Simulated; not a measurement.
```xyz
8
charge 0, multiplicity 1
C    -0.3716   -1.6320    0.6385
Si   -0.0060   -0.0395   -0.0029
Si   -0.5055    2.1534   -0.3029
Si    1.3371   -1.8999    0.9947
H    -1.6293    1.8091   -1.2569
H     0.6303    2.3358   -1.2842
H     1.5689   -0.2891    0.3214
H    -1.2704   -2.2145    0.7662
```

Work out the structure from the coordinates.

It has 8 atoms: 1 carbon, 4 hydrogen and 3 silicon (CH₄Si₃). The point group is C1. Coordination, clear cases only: 1 Si trigonal pyramidal.

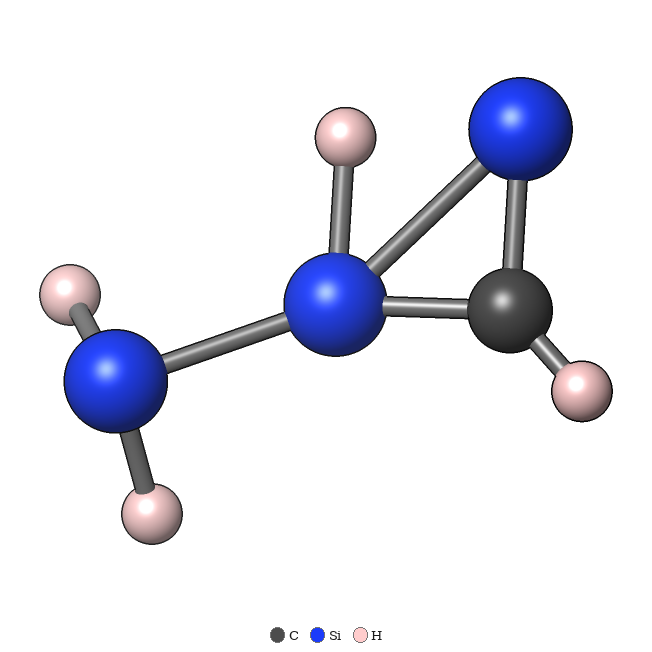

(Drawn from a calculation with the program.)

A run of the PBE0-D4/def2-TZVPP calculation behind this (8 atoms in its input) took 7.5 s on 2 threads of Intel Xeon Platinum 8259CL. The host was shared, so the time is rough. The program was a development build.
